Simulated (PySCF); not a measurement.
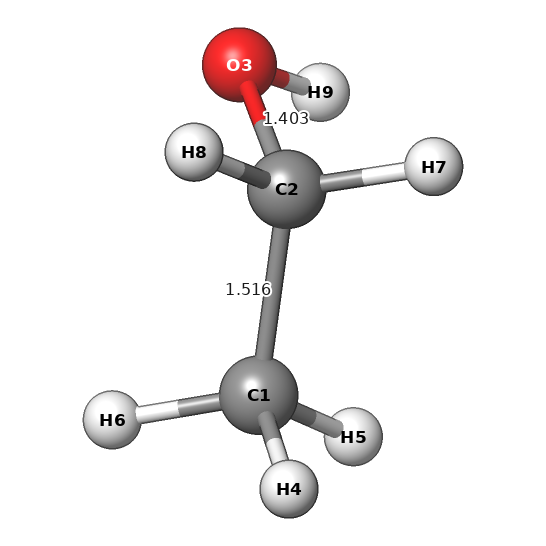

The numbers beside the sticks are distances in Å. Sticks don't show bond order. Computed geometry: PBE0-D3(BJ)/def2-SVP optimisation. No frequency run is at hand to confirm it as a minimum.

Question: Assign a bond order to each marked bond.

Answer: C1–C2 single; C2–O3 single.

Question: Write the SMILES.

Answer: CCO

The PBE0-D3(BJ)/def2-SVP geometry optimisation behind this (9 atoms in its input) needed 16 s of wall time on one thread of Arm Neoverse N1, with a peak memory of 0.32 GiB. The host was shared with other jobs, which can slow a run.
